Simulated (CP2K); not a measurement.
**revPBE-D3(BJ)/TZV2P-MOLOPT-PBE-GTH (core potential) run of CH5BN2 (SMILES B1NCN1)**

What is the energy change on altering one bond length of CH5BN2 at revPBE-D3(BJ)/TZV2P-MOLOPT-PBE-GTH (core potential)? 

Program for the calculation: CP2K 2026.2.

## Step 1: The molecule

CH5BN2 has 9 atoms, charge 0, and is taken as a singlet. As SMILES, `B1NCN1`. Geometry: relaxed at PBE0-D4/def2-TZVP.

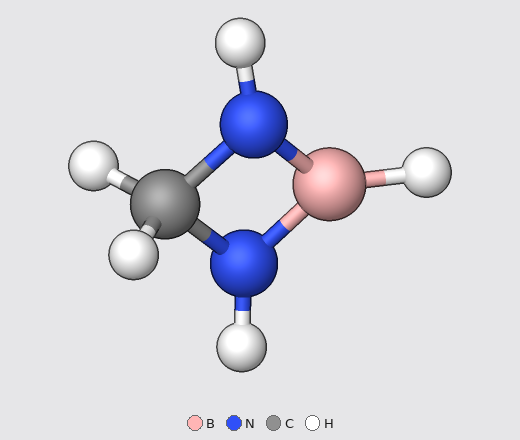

Viewed from a chosen angle; boron pink, nitrogen blue, carbon grey, hydrogen white.

## Step 2: The energy at revPBE-D3(BJ)/TZV2P-MOLOPT-PBE-GTH (core potential)

Contents of gas.inp:

```
&GLOBAL
  PROJECT gas
  RUN_TYPE ENERGY
  PRINT_LEVEL MEDIUM
&END GLOBAL

&FORCE_EVAL
  METHOD QUICKSTEP
  &DFT
    BASIS_SET_FILE_NAME BASIS_MOLOPT_UZH
    POTENTIAL_FILE_NAME POTENTIAL_UZH
    &QS
      METHOD GPW
      EPS_DEFAULT 1.0E-10
    &END QS
    # plane-wave cutoff in Ry
    &MGRID
      CUTOFF 400
      REL_CUTOFF 50
      NGRIDS 4
    &END MGRID
    # no periodic images
    &POISSON
      PERIODIC NONE
      POISSON_SOLVER MULTIPOLE
    &END POISSON
    # SCF settings
    &SCF
      SCF_GUESS ATOMIC
      EPS_SCF 1.0E-06
      MAX_SCF 80
      ADDED_MOS 5
      &DIAGONALIZATION
        ALGORITHM STANDARD
      &END DIAGONALIZATION
      &MIXING
        METHOD BROYDEN_MIXING
        ALPHA 0.4
        NBUFFER 8
      &END MIXING
    &END SCF
    &XC
      &XC_FUNCTIONAL
        &PBE
          PARAMETRIZATION REVPBE
        &END PBE
      &END XC_FUNCTIONAL
      &VDW_POTENTIAL
        POTENTIAL_TYPE PAIR_POTENTIAL
        &PAIR_POTENTIAL
          TYPE DFTD3(BJ)
          PARAMETER_FILE_NAME dftd3.dat
          REFERENCE_FUNCTIONAL revPBE
          R_CUTOFF 15
        &END PAIR_POTENTIAL
      &END VDW_POTENTIAL
    &END XC
    &PRINT
      &MOMENTS
        PERIODIC F
        REFERENCE COM
        MAX_MOMENT 1
      &END MOMENTS
      &MO ON
        ENERGIES T
        OCCUPATION_NUMBERS T
        NDIGITS 6
        &EACH
          QS_SCF 0
        &END EACH
        ADD_LAST NUMERIC
      &END MO
      &HIRSHFELD OFF
      &END HIRSHFELD
    &END PRINT
  &END DFT
  &SUBSYS
    &CELL
      ABC 10.4 10.6 9.1
      PERIODIC NONE
    &END CELL
    &COORD
      B     -0.538100     0.903800    -0.424200
      N      0.763900     0.350100    -0.630900
      C      0.430100    -0.702400     0.322000
      N     -0.891500    -0.116200     0.513500
      H     -1.109600     1.851900    -0.864600
      H      1.686500     0.722000    -0.761500
      H      0.420000    -1.707100    -0.117100
      H      1.046900    -0.704100     1.228600
      H     -1.719800    -0.644400     0.717000
    &END COORD
    &TOPOLOGY
      &CENTER_COORDINATES
      &END CENTER_COORDINATES
    &END TOPOLOGY
    &KIND B
      BASIS_SET TZV2P-MOLOPT-PBE-GTH-q3
      POTENTIAL GTH-PBE-q3
    &END KIND
    &KIND N
      BASIS_SET TZV2P-MOLOPT-PBE-GTH-q5
      POTENTIAL GTH-PBE-q5
    &END KIND
    &KIND C
      BASIS_SET TZV2P-MOLOPT-PBE-GTH-q4
      POTENTIAL GTH-PBE-q4
    &END KIND
    &KIND H
      BASIS_SET TZV2P-MOLOPT-PBE-GTH-q1
      POTENTIAL GTH-PBE-q1
    &END KIND
  &END SUBSYS
&END FORCE_EVAL
```

Started as:

```
$ OMP_NUM_THREADS=1 cp2k.psmp -i gas.inp > gas.out 2>&1
```

Output:

```text
CP2K| version string:                                       CP2K version 2026.2
[...]
 GLOBAL| Method name                                                        CP2K
[...]
 GLOBAL| Run type                                                         ENERGY
[...]
 DFT| Spin restricted Kohn-Sham (RKS) calculation                            RKS
 DFT| Multiplicity                                                             1
[...]
 DFT| Charge                                                                   0
[...]
 FUNCTIONAL| PBE:
[...]
 QS| Method:                                                                 GPW
[...]
 QS| Density cutoff [a.u.]:                                                200.0
[...]
 QS| Relative density cutoff [a.u.]:                                        25.0
[...]
                             - Atoms:                                          9
[...]
                             - Spherical basis functions:                    186
[...]
 Number of electrons:                                                         22
[...]
     1 NoMix/Diag. 0.40E+00    1.5     1.12969693       -31.1595570755 -3.12E+01
[...]
    22 Broy./Diag. 0.40E+00    2.3     0.00000046       -31.4539848393  3.63E-07
  *** SCF run converged in    22 steps ***
[...]
  Overlap energy of the core charge distribution:               0.00000355872436
  Self energy of the core charge distribution:                -76.11265775444464
  Core Hamiltonian energy:                                     23.62477137901978
  Hartree energy:                                              30.84814250721583
  Exchange-correlation energy:                                 -9.79974212743420
  Dispersion energy:                                           -0.01450240237434
  Total energy:                                               -31.45398483929322
[...]
                     Mulliken Population Analysis
 #  Atom  Element  Kind  Atomic population                           Net charge
       1     B        1          2.478301                              0.521699
       2     N        2          5.429516                             -0.429516
       3     C        3          3.435872                              0.564128
       4     N        2          5.429530                             -0.429530
       5     H        4          1.011954                             -0.011954
       6     H        4          1.079896                             -0.079896
       7     H        4          1.027529                             -0.027529
       8     H        4          1.027439                             -0.027439
       9     H        4          1.079962                             -0.079962
 # Total charge                             22.000000                 -0.000000
[...]
  Dipole moment [Debye]
    X=  0.7106373E+00 Y= -0.1180394E+01 Z=  0.5542291E+00  Total=      1.4850941
 ENERGY| Total FORCE_EVAL ( QS ) energy [hartree]            -31.453984839293224
[...]
```

Wall time 50 s (1 thread of Intel Xeon Platinum 8488C (Sapphire Rapids), shared host); peak memory 1.4 GiB.

## Step 3: The distorted shape, same level

Contents of molecule.xyz:

```xyz
9

B     -0.530020     1.707544    -0.072927
N      0.771980     1.153844    -0.279627
C      0.438180     0.101344     0.673273
N     -0.883420     0.687544     0.864773
H     -1.101520     2.655644    -0.513327
H      1.694580     1.525744    -0.410227
H      0.420000    -1.707100    -0.117100
H      1.054980     0.099644     1.579873
H     -1.711720     0.159344     1.068273
```

Contents of calc.inp:

```
&GLOBAL
    PROJECT_NAME calc
    RUN_TYPE ENERGY
    PRINT_LEVEL MEDIUM
&END GLOBAL

&FORCE_EVAL
    METHOD QUICKSTEP
    &DFT
        BASIS_SET_FILE_NAME BASIS_MOLOPT_UZH
        POTENTIAL_FILE_NAME POTENTIAL_UZH
        CHARGE 0
        MULTIPLICITY 1
        &QS
            METHOD GPW
            EPS_DEFAULT 1.0E-10
        &END QS
        &MGRID
            CUTOFF 400
            REL_CUTOFF 50
            NGRIDS 4
        &END MGRID
        &POISSON
            PERIODIC NONE
            POISSON_SOLVER MULTIPOLE
        &END POISSON
        &SCF
            SCF_GUESS ATOMIC
            EPS_SCF 1.0E-06
            MAX_SCF 80
            ADDED_MOS 5
            &DIAGONALIZATION
                ALGORITHM STANDARD
            &END DIAGONALIZATION
            &MIXING
                METHOD BROYDEN_MIXING
                ALPHA 0.2
                NBUFFER 8
            &END MIXING
        &END SCF
        &XC
            &XC_FUNCTIONAL
                &PBE
                    PARAMETRIZATION REVPBE
                &END PBE
            &END XC_FUNCTIONAL
            &VDW_POTENTIAL
                POTENTIAL_TYPE PAIR_POTENTIAL
                &PAIR_POTENTIAL
                    TYPE DFTD3(BJ)
                    PARAMETER_FILE_NAME dftd3.dat
                    REFERENCE_FUNCTIONAL revPBE
                    R_CUTOFF 15
                &END PAIR_POTENTIAL
            &END VDW_POTENTIAL
        &END XC
        &PRINT
            &MOMENTS
                PERIODIC F
                REFERENCE COM
                MAX_MOMENT 1
            &END MOMENTS
            &MO ON
                ENERGIES T
                OCCUPATION_NUMBERS T
                NDIGITS 6
                &EACH
                    QS_SCF 0
                &END EACH
                ADD_LAST NUMERIC
            &END MO
            &HIRSHFELD OFF
            &END HIRSHFELD
        &END PRINT
    &END DFT
    &SUBSYS
        &CELL
            ABC [angstrom] 10.4 11.4 9.1
            PERIODIC NONE
        &END CELL
        &TOPOLOGY
            COORD_FILE_NAME molecule.xyz
            COORD_FILE_FORMAT XYZ
            &CENTER_COORDINATES
            &END CENTER_COORDINATES
        &END TOPOLOGY
        &KIND B
            BASIS_SET TZV2P-MOLOPT-PBE-GTH-q3
            POTENTIAL GTH-PBE-q3
        &END KIND
        &KIND N
            BASIS_SET TZV2P-MOLOPT-PBE-GTH-q5
            POTENTIAL GTH-PBE-q5
        &END KIND
        &KIND C
            BASIS_SET TZV2P-MOLOPT-PBE-GTH-q4
            POTENTIAL GTH-PBE-q4
        &END KIND
        &KIND H
            BASIS_SET TZV2P-MOLOPT-PBE-GTH-q1
            POTENTIAL GTH-PBE-q1
        &END KIND
    &END SUBSYS
&END FORCE_EVAL
```

Started as:

```
$ OMP_NUM_THREADS=1 cp2k.psmp -i calc.inp > calc.out 2>&1
```

Output (excerpt; [...] marks lines left out):

```text
CP2K| version string:                                       CP2K version 2026.2
[...]
 GLOBAL| Method name                                                        CP2K
[...]
 GLOBAL| Run type                                                         ENERGY
[...]
 DFT| Spin restricted Kohn-Sham (RKS) calculation                            RKS
 DFT| Multiplicity                                                             1
[...]
 DFT| Charge                                                                   0
[...]
 FUNCTIONAL| PBE:
[...]
 QS| Method:                                                                 GPW
[...]
 QS| Density cutoff [a.u.]:                                                200.0
[...]
 QS| Relative density cutoff [a.u.]:                                        25.0
[...]
                             - Atoms:                                          9
[...]
                             - Spherical basis functions:                    186
[...]
 Number of electrons:                                                         22
[...]
     1 NoMix/Diag. 0.20E+00    1.8     1.11776594       -31.0499584105 -3.10E+01
[...]
    30 Broy./Diag. 0.20E+00    2.4     0.00000054       -31.3487145333  8.45E-07
  *** SCF run converged in    30 steps ***
[...]
  Overlap energy of the core charge distribution:               0.00000328894859
  Self energy of the core charge distribution:                -76.11265775444464
  Core Hamiltonian energy:                                     23.23184864091913
  Hartree energy:                                              31.17519154911826
  Exchange-correlation energy:                                 -9.62828257149500
  Dispersion energy:                                           -0.01481768634879
  Total energy:                                               -31.34871453330245
[...]
                     Mulliken Population Analysis
 #  Atom  Element  Kind  Atomic population                           Net charge
       1     B        1          2.458749                              0.541251
       2     N        2          5.408842                             -0.408842
       3     C        3          3.483940                              0.516060
[...]
  Dipole moment [Debye]
    X=  0.3950822E+00 Y=  0.8092597E+00 Z=  0.7947759E+00  Total=      1.2011078
 ENERGY| Total FORCE_EVAL ( QS ) energy [hartree]            -31.348714533302445
[...]
```

Wall time 80 s (1 thread of Intel Xeon Platinum 8488C (Sapphire Rapids), shared host); peak memory 1.6 GiB.

## Step 4: Results

At revPBE-D3(BJ)/TZV2P-MOLOPT-PBE-GTH (core potential):

| quantity | value |
| --- | --- |
| first shape: total energy | -31.45398 Eh |
| first shape: dipole moment | 1.49 D |
| first shape: HOMO energy | -5.57 eV |
| first shape: LUMO energy | 0.26 eV |
| first shape: HOMO–LUMO gap | 5.83 eV |
| first shape: dispersion energy | -38.08 kJ/mol |
| distorted shape: total energy | -31.34871 Eh |
| distorted shape: dipole moment | 1.20 D |
| distorted shape: HOMO energy | -5.84 eV |
| distorted shape: LUMO energy | -2.33 eV |
| distorted shape: HOMO–LUMO gap | 3.52 eV |
| distorted shape: dispersion energy | -38.90 kJ/mol |
| energy change with the C3–H7 bond stretched from 1.097 to 1.974 Å | 2.865 eV |

With the C3–H7 bond stretched from 1.097 to 1.974 Å the energy rises by 2.86 eV (66 kcal/mol). The first shape isn't relaxed at this level, so the change isn't measured from a minimum. A restricted reference can't describe the breaking bond well at this length.
